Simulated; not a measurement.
CHBNO: geometry relaxation

The run: geometry relaxation of CHBNO, multiplicity 2. Method and program: UKS B3LYP-D4/def2-SVP.

It belongs to a series of runs on one base structure; here: end point A relaxed. Figures and captions count atoms from 1; the log counts them from 0 in places.

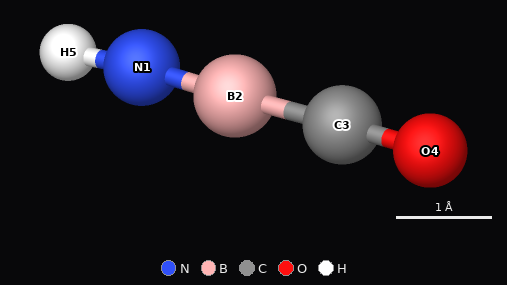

*The starting structure (ball-and-stick view, seen at an oblique angle; atoms are numbered from 1 in the order of the input).*

Bond lengths as drawn: B–C 1.44 Å, B–N 1.26 Å, C–O 1.18 Å and H–N 0.99 Å.

Input file
```yaml
crystal:
  periodic: [false, false, false]
  atoms:
    - { symbol: "N", position_ang: [-1.01585, 0.86527, 0.30649] }
    - { symbol: B, position_ang: [-0.08581, 0.06314, 0.02256] }
    - { symbol: C, position_ang: [0.98491, -0.84949, -0.2632] }
    - { symbol: O, position_ang: [1.86435, -1.59152, -0.51901] }
    - { symbol: H, position_ang: [-1.7476, 1.5126, 0.45317] }
magnetization:
  spin_polarized: true
  initial_magnetization: 1
basis:
  gaussian: { orbitals: def2-SVP }
hamiltonian:
  xc: b3lyp
  dispersion: d4
relax:
  f_tol: 0.02
  max_steps: 50
```

Hardware: 1 thread of Arm Neoverse N1, 24 GiB of memory available, shared host.

Command:
```bash
dft run input.yaml --threads 1 --pin off --max-ram 2048MiB --backend cpu --events-out ev --progress --plain --runs-dir out
```

Output
```
The last accepted step is kept in [file] (removed where the run ends without a failure and the disk answers)
Engine: dft, aarch64-unknown-linux-gnu
Functional definition: B3LYP
  parameter a0 = 0.2
  parameter ax = 0.72
  parameter ac = 0.81
  exchange = (1 - a0 - ax)*slater_x + ax*b88_x + a0*exact_x
  correlation = (1 - ac)*vwn_rpa_c + ac*lyp_c
679 factors; integrals over basis functions are off by at most 2.5e-4 eV
mean field evaluation 1: about -5253.4317 eV, gradient 4.3e1 eV
mean field evaluation 2: about -5216.1000 eV, gradient 8.7e1 eV
mean field evaluation 4: about -5260.4763 eV, gradient 1.1e1 eV
mean field evaluation 8: about -5260.9291 eV, gradient 2.7e-1 eV
mean field evaluation 16: about -5260.9297 eV, gradient 6.2e-4 eV
mean field evaluation 32: about -5260.9297 eV, gradient 3.2e-6 eV
mean field -5260.92970959 eV, -193.3356008411 hartree, gradient 1.4e-9 eV, S^2 0.754054; 2 other end points of the search recorded, 0 dependent functions left out
the calculation of the forces begins
reference -5260.92989037 eV, -193.3356074846 hartree; 14, 13 occupied and 47, 48 virtual orbitals, 679 factors
relax step   1: F+E_penalty+E_count = -5261.04407732 eV  Δ(F+E_penalty+E_count) = +0.000e0 eV  max|allowed force component| = 9.471e-1 eV/Å  Δτ_max = 0.0000 Å  (177 SCF iters, accepted)
these checks for a lower state are left out or cut short: starts, cluster_reference, orbital_swaps, neighbouring_geometries, increment
679 factors; integrals over basis functions are off by at most 2.7e-4 eV
mean field evaluation 64: about -5260.9425 eV, gradient 3.5e-9 eV
mean field -5260.94250360 eV, -193.3360710126 hartree, gradient 6.6e-9 eV, S^2 0.753957; 0 other end points of the search recorded, 0 dependent functions left out
[... from here on the field's lines of each further geometry are left out, up to the last ...]
relax step   2: F+E_penalty+E_count = -5261.05664904 eV  Δ(F+E_penalty+E_count) = -1.257e-2 eV  max|allowed force component| = 2.314e-1 eV/Å  Δτ_max = 0.0103 Å  (116 SCF iters, accepted)
relax step   3: F+E_penalty+E_count = -5261.05774004 eV  Δ(F+E_penalty+E_count) = -1.091e-3 eV  max|allowed force component| = 4.356e-2 eV/Å  Δτ_max = 0.0042 Å  (115 SCF iters, accepted)
relax step   4: F+E_penalty+E_count = -5261.05782825 eV  Δ(F+E_penalty+E_count) = -8.821e-5 eV  max|allowed force component| = 4.991e-2 eV/Å  Δτ_max = 0.0010 Å  (110 SCF iters, accepted)
relax step   5: F+E_penalty+E_count = -5261.06245519 eV  Δ(F+E_penalty+E_count) = -4.627e-3 eV  max|allowed force component| = 5.257e-1 eV/Å  Δτ_max = 0.0454 Å  (67 SCF iters, accepted)
relax step   6: F+E_penalty+E_count = -5261.06949573 eV  Δ(F+E_penalty+E_count) = -7.041e-3 eV  max|allowed force component| = 9.330e-1 eV/Å  Δτ_max = 0.0691 Å  (48 SCF iters, accepted)
relax step   7: F+E_penalty+E_count = -5261.08041355 eV  Δ(F+E_penalty+E_count) = -1.092e-2 eV  max|allowed force component| = 1.485e0 eV/Å  Δτ_max = 0.0551 Å  (71 SCF iters, accepted)
relax step   8: F+E_penalty+E_count = -5261.13144464 eV  Δ(F+E_penalty+E_count) = -5.103e-2 eV  max|allowed force component| = 5.675e-1 eV/Å  Δτ_max = 0.0892 Å  (41 SCF iters, accepted)
relax step   9: F+E_penalty+E_count = -5261.13644048 eV  Δ(F+E_penalty+E_count) = -4.996e-3 eV  max|allowed force component| = 1.136e-1 eV/Å  Δτ_max = 0.0208 Å  (41 SCF iters, accepted)
relax step  10: F+E_penalty+E_count = -5261.13703321 eV  Δ(F+E_penalty+E_count) = -5.927e-4 eV  max|allowed force component| = 2.972e-2 eV/Å  Δτ_max = 0.0143 Å  (43 SCF iters, accepted)
relax step  11: F+E_penalty+E_count = -5261.13733503 eV  Δ(F+E_penalty+E_count) = -3.018e-4 eV  max|allowed force component| = 6.221e-2 eV/Å  Δτ_max = 0.0104 Å  (43 SCF iters, accepted)
relax step  12: F+E_penalty+E_count = -5261.13750513 eV  Δ(F+E_penalty+E_count) = -1.701e-4 eV  max|allowed force component| = 3.105e-2 eV/Å  Δτ_max = 0.0072 Å  (33 SCF iters, accepted)
the calculation of the forces begins
reference -5261.02314852 eV, -193.3390346584 hartree; 14, 13 occupied and 47, 48 virtual orbitals, 679 factors
relax step  13: F+E_penalty+E_count = -5261.13752368 eV  Δ(F+E_penalty+E_count) = -1.855e-5 eV  max|allowed force component| = 1.736e-2 eV/Å  Δτ_max = 0.0052 Å  (31 SCF iters, accepted)
679 factors; integrals over basis functions are off by at most 3.8e-4 eV
mean field evaluation 192: about -5260.9796 eV, gradient 6.3e-1 eV
```

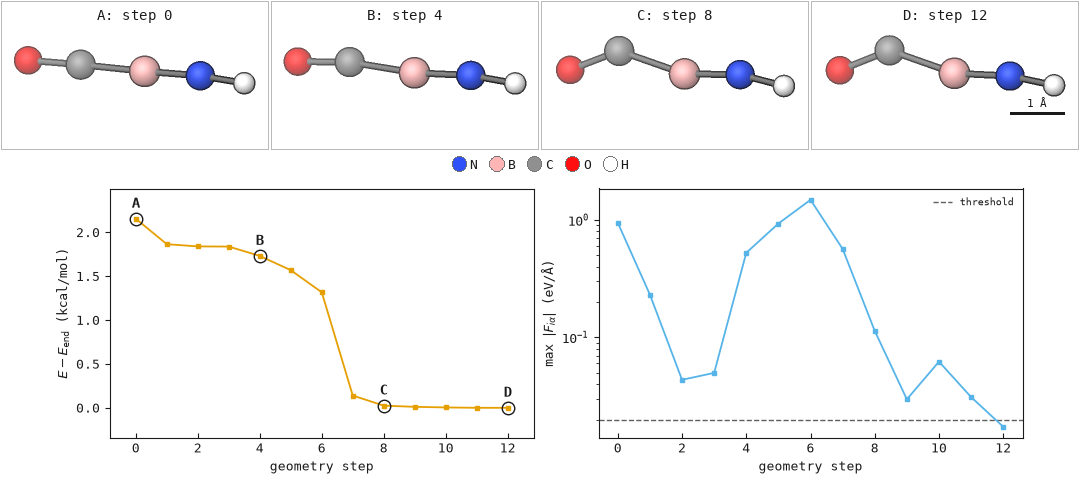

*Frames of the relaxation (ball-and-stick view, seen at a tilt) above the curves, on which the letters mark them (the first geometry is step 0 here and step 1 in the log).*

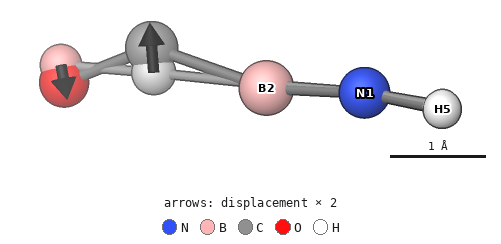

*Start (faint) and end (solid) with the displacements as black arrows, magnified 2 times (ball-and-stick view, seen at a tilt). The two geometries are laid on each other by the best rigid fit.*

C3 moves most after the best rigid fit: 0.27 Å. By element the largest moves are C 0.27 Å, O 0.19 Å, H 0.04 Å, B 0.04 Å, N 0.01 Å. Among the contacts that change: B2–C3 1.436 → 1.513 Å, N1–B2 1.261 → 1.249 Å, N1–H5 0.988 → 1.000 Å. Among the angles that change: B2–C3–O4 178.9° → 145.4°, N1–B2–C3 178.4° → 166.0°, B2–N1–H5 175.5° → 172.3°. Over 12 geometry steps the energy falls by 2.15 kcal/mol. The largest force component goes from 0.95 to 0.017 eV/Å. (Atoms are counted from 1 in the order of the input.)

```
mean field -5261.02296563 eV, -193.3390279374 hartree, gradient 2.3e-5 eV, S^2 0.753414; 3 other end points of the search recorded, 0 dependent functions left out
the calculation of the forces begins
reference -5261.02314852 eV, -193.3390346584 hartree; 14, 13 occupied and 47, 48 virtual orbitals, 679 factors
Total energy: -5261.13770657 eV, -193.3432445893 hartree
Atom 0 at    -1.008003     0.861873     0.297764 Å, force    -0.017359     0.005673     0.007412 eV/Å
Atom 1 at    -0.084159     0.079757    -0.008229 Å, force     0.011300    -0.003227    -0.016413 eV/Å
Atom 2 at     1.028210    -0.946152    -0.018590 Å, force    -0.000832    -0.001516     0.016118 eV/Å
Atom 3 at     1.816166    -1.514587    -0.683677 Å, force     0.004168    -0.002823    -0.008385 eV/Å
Atom 4 at    -1.752214     1.519110     0.412743 Å, force     0.002723     0.001893     0.001269 eV/Å
Dipole moment:    -0.290464     0.254602     0.052916 e Å
```

Trajectory as extended XYZ (Å, eV, eV/Å), 13 frames, from step=1 to step=13
```
5
Properties=species:S:1:pos:R:3:forces:R:3 step=1 energy=-5261.04408
N    -1.0158    0.8653    0.3065    0.6644  -0.5925  -0.1381
B    -0.0858    0.0631    0.0226   -0.8224   0.7336   0.2053
C     0.9849   -0.8495   -0.2632    0.9471  -0.8187  -0.2321
O     1.8643   -1.5915   -0.5190   -0.3467   0.2913   0.0857
H    -1.7476    1.5126    0.4532   -0.4424   0.3862   0.0793
5
Properties=species:S:1:pos:R:3:forces:R:3 step=2 energy=-5261.05665
N    -1.0166    0.8657    0.3069    0.1149  -0.1100  -0.0091
B    -0.0887    0.0665    0.0232   -0.2314   0.2268   0.0356
C     0.9924   -0.8559   -0.2648    0.2166  -0.1991  -0.0214
O     1.8683   -1.5953   -0.5204   -0.0299   0.0248  -0.0104
H    -1.7554    1.5190    0.4550   -0.0702   0.0575   0.0053
5
Properties=species:S:1:pos:R:3:forces:R:3 step=3 energy=-5261.05774
N    -1.0179    0.8666    0.3074    0.0050  -0.0134   0.0174
B    -0.0903    0.0689    0.0233   -0.0015   0.0284  -0.0312
C     0.9955   -0.8587   -0.2647    0.0000  -0.0145   0.0436
O     1.8708   -1.5978   -0.5216   -0.0004   0.0008  -0.0222
H    -1.7582    1.5210    0.4556   -0.0031  -0.0012  -0.0076
5
Properties=species:S:1:pos:R:3:forces:R:3 step=4 energy=-5261.05783
N    -1.0180    0.8666    0.3075   -0.0091  -0.0012   0.0219
B    -0.0901    0.0696    0.0230    0.0185   0.0099  -0.0395
C     0.9958   -0.8590   -0.2638   -0.0105  -0.0056   0.0499
O     1.8707   -1.5981   -0.5222   -0.0008   0.0017  -0.0237
H    -1.7584    1.5209    0.4556    0.0018  -0.0049  -0.0086
5
Properties=species:S:1:pos:R:3:forces:R:3 step=5 energy=-5261.06246
N    -1.0219    0.8625    0.3110   -0.3559   0.3205   0.1533
B    -0.0798    0.0969    0.0080    0.5257  -0.4474  -0.2842
C     1.0044   -0.8723   -0.2213   -0.1291   0.0309   0.2013
O     1.8654   -1.6041   -0.5497   -0.1714   0.2092  -0.0323
H    -1.7681    1.5170    0.4520    0.1306  -0.1133  -0.0381
5
Properties=species:S:1:pos:R:3:forces:R:3 step=6 energy=-5261.06950
N    -1.0258    0.8570    0.3158   -0.6689   0.6371   0.2570
B    -0.0644    0.1359   -0.0162    0.9330  -0.8739  -0.4606
C     1.0161   -0.8928   -0.1564    0.2766  -0.3570   0.0433
O     1.8556   -1.6100   -0.5903   -0.8305   0.8521   0.2270
H    -1.7815    1.5099    0.4471    0.2898  -0.2583  -0.0667
5
Properties=species:S:1:pos:R:3:forces:R:3 step=7 energy=-5261.08041
N    -1.0267    0.8555    0.3183   -0.5126   0.5365   0.1434
B    -0.0933    0.1175   -0.0593    0.7923  -0.7281  -0.2364
C     1.0181   -0.9127   -0.1066    0.9097  -0.7740  -0.4532
O     1.8683   -1.5869   -0.6090   -1.4850   1.2679   0.6283
H    -1.7664    1.5267    0.4567    0.2956  -0.3023  -0.0821
5
Properties=species:S:1:pos:R:3:forces:R:3 step=8 energy=-5261.13144
N    -1.0081    0.8613    0.3293    0.0969  -0.1111  -0.0536
B    -0.0869    0.0950   -0.0296    0.2311  -0.2113  -0.0193
C     1.0269   -0.9402   -0.0434   -0.5675   0.4477   0.3852
O     1.8248   -1.5313   -0.6634    0.3432  -0.2384  -0.3406
H    -1.7567    1.5151    0.4071   -0.1037   0.1131   0.0284
5
Properties=species:S:1:pos:R:3:forces:R:3 step=9 energy=-5261.13644
N    -1.0086    0.8535    0.3227   -0.0509   0.0600  -0.0189
B    -0.0856    0.0843   -0.0188    0.0635  -0.0663   0.0135
C     1.0266   -0.9401   -0.0270   -0.1056   0.0748   0.0890
O     1.8166   -1.5181   -0.6773    0.1136  -0.0798  -0.0997
H    -1.7490    1.5204    0.4004   -0.0207   0.0113   0.0161
5
Properties=species:S:1:pos:R:3:forces:R:3 step=10 energy=-5261.13703
N    -1.0084    0.8556    0.3193    0.0015   0.0041  -0.0284
B    -0.0847    0.0789   -0.0055   -0.0297   0.0267   0.0095
C     1.0278   -0.9444   -0.0212    0.0113  -0.0123   0.0081
O     1.8150   -1.5127   -0.6869    0.0121  -0.0102  -0.0065
H    -1.7497    1.5225    0.3943    0.0048  -0.0083   0.0174
5
Properties=species:S:1:pos:R:3:forces:R:3 step=11 energy=-5261.13734
N    -1.0087    0.8579    0.3092   -0.0620   0.0599  -0.0074
B    -0.0842    0.0799   -0.0078    0.0092  -0.0102   0.0048
C     1.0290   -0.9466   -0.0183   -0.0069   0.0069  -0.0027
O     1.8157   -1.5135   -0.6864   -0.0026   0.0017   0.0036
H    -1.7518    1.5223    0.4034    0.0622  -0.0583   0.0017
5
Properties=species:S:1:pos:R:3:forces:R:3 step=12 energy=-5261.13750
N    -1.0092    0.8594    0.3021   -0.0282   0.0310  -0.0019
B    -0.0842    0.0801   -0.0091    0.0076  -0.0096   0.0027
C     1.0292   -0.9468   -0.0172    0.0014   0.0004  -0.0106
O     1.8158   -1.5139   -0.6853   -0.0114   0.0086   0.0107
H    -1.7517    1.5212    0.4094    0.0307  -0.0305  -0.0009
5
Properties=species:S:1:pos:R:3:forces:R:3 step=13 energy=-5261.13752
N    -1.0080    0.8619    0.2978   -0.0174   0.0057   0.0074
B    -0.0842    0.0798   -0.0082    0.0113  -0.0032  -0.0164
C     1.0282   -0.9462   -0.0186   -0.0008  -0.0015   0.0161
O     1.8162   -1.5146   -0.6837    0.0042  -0.0028  -0.0084
H    -1.7522    1.5191    0.4127    0.0027   0.0019   0.0013
```

Summary

```json
{"quantity": "outcome", "value": "converged"}
{"quantity": "total energy", "value": "−5261.1377 eV"}
{"quantity": "mean-field energy", "value": "−5261.0231 eV"}
{"quantity": "⟨S²⟩", "value": "0.753"}
{"quantity": "largest force (length of the vector) at the end", "value": "0.020 eV/Å"}
{"quantity": "wall time", "value": "1.7 min"}
{"quantity": "peak memory", "value": "0.16 GiB"}
```
